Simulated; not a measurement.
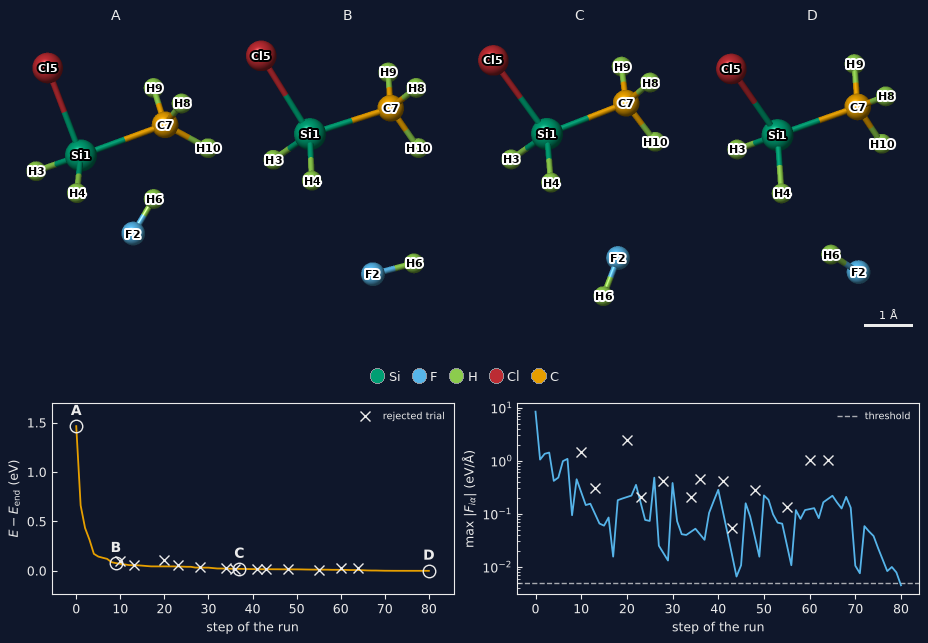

Frames of a relaxation of CH6ClFSi (started from a transition state, displaced along its imaginary mode), marked on the history of the run. The picture is a ball-and-stick view, seen at a tilt.

Level of theory: RKS PBE0-D4/def2-TZVP. Settings: force threshold 0.005 eV/Å; at most 200 steps.

What happens along the run?

H6 moves most after the best rigid fit: 1.46 Å. Largest moves by element: H 1.46 Å, F 1.03 Å, Cl 0.48 Å, Si 0.45 Å, C 0.39 Å. Among the contacts that change: H6–C7 1.598 → 3.235 Å, Si1–F2 2.104 → 3.384 Å, Si1–H6 1.927 → 2.768 Å, Si1–C7 1.956 → 1.851 Å. Among the angles between lasting bonds that change: Si1–C7–H10 133.6° → 109.5°, Cl5–Si1–C7 95.2° → 110.9°, H3–Si1–H4 118.0° → 108.2°. After 67 accepted moves (80 points after the start) the energy has fallen by 1.465 eV. The largest force component goes from 8.4 to 0.0045 eV/Å. The line search rejected the trial steps at points 10, 13, 20, 23, 28, 34, 36, 41 and more of the run, counted from 0. The run took roughly 8 core-minutes on a shared host. From step 0 to 9: H6 moves most (1.55 Å), energy −1.387 eV. From step 9 to 37: H6 moves most (1.09 Å), energy −0.058 eV. From step 37 to 80: H6 moves most (1.05 Å), energy −0.020 eV.

| step | E − E(0), eV | largest force component, eV/Å | note |
| --- | --- | --- | --- |
| 0 | 0.0000 | 8.4168 |  |
| 1 | -0.8033 | 1.0504 |  |
| 2 | -1.0311 | 1.3493 |  |
| 3 | -1.1499 | 1.4240 |  |
| 4 | -1.2930 | 0.4174 |  |
| 5 | -1.3209 | 0.4820 |  |
| 6 | -1.3329 | 0.9821 |  |
| 7 | -1.3442 | 1.0850 |  |
| 8 | -1.3776 | 0.0937 |  |
| 9 | -1.3873 | 0.4472 |  |
| 10 | -1.3639 | 1.4787 | rejected |
| 14 | -1.4096 | 0.0654 |  |
| 17 | -1.4202 | 0.0155 |  |
| 21 | -1.4204 | 0.2201 |  |
| 25 | -1.4245 | 0.0732 |  |
| 28 | -1.4313 | 0.4113 | rejected |
| 32 | -1.4416 | 0.0412 |  |
| 36 | -1.4443 | 0.4447 | rejected |
| 39 | -1.4472 | 0.1732 |  |
| 43 | -1.4490 | 0.0540 | rejected |
| 47 | -1.4500 | 0.0884 |  |
| 51 | -1.4508 | 0.1834 |  |
| 54 | -1.4531 | 0.0650 |  |
| 58 | -1.4549 | 0.0800 |  |
| 62 | -1.4573 | 0.0826 |  |
| 65 | -1.4592 | 0.2185 |  |
| 69 | -1.4634 | 0.1299 |  |
| 73 | -1.4650 | 0.0464 |  |
| 76 | -1.4652 | 0.0136 |  |
| 80 | -1.4652 | 0.0045 |  |

Hardware used: 3 threads of Intel Xeon at 2.3 GHz. The machine was shared, and the program was a development build.
